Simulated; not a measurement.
# Work function of Ni(210)

A slab of Ni(210) between vacuum on both sides (PBE-D3(BJ), 18 × 16 k-points in the plane). The curve is the electrostatic potential energy of an electron, averaged over planes parallel to the surface; zero is the Fermi level.

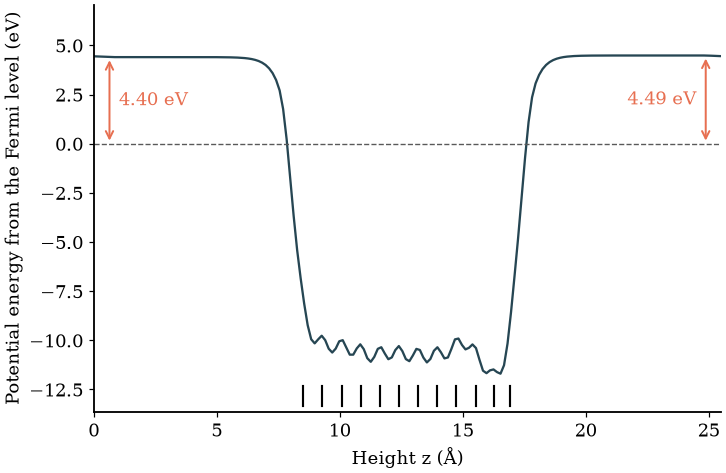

Away from the slab the potential is flat, and its height above the Fermi level is the work function: 4.49 eV on the upper face and 4.40 eV on the lower one. The difference of 0.09 eV is the step that the slab's dipole makes between its two sides. The ticks at the foot mark the 12 atomic layers, 8.4 Å from the first to the last. Near the lower face the layers keep the bulk's spacing, near the upper one they are relaxed. Near the atoms the curve depends on how their cores are smoothed; only its flat parts count here.

Unless a measurement is named, the values are calculated.

Run time: 20 min on 4 threads of Arm Neoverse V2, shared host (SCF and DOS, PBE-D3(BJ), spin-polarised, Ni, 12 atoms, k-mesh 18×16×1, cutoff 420 eV).
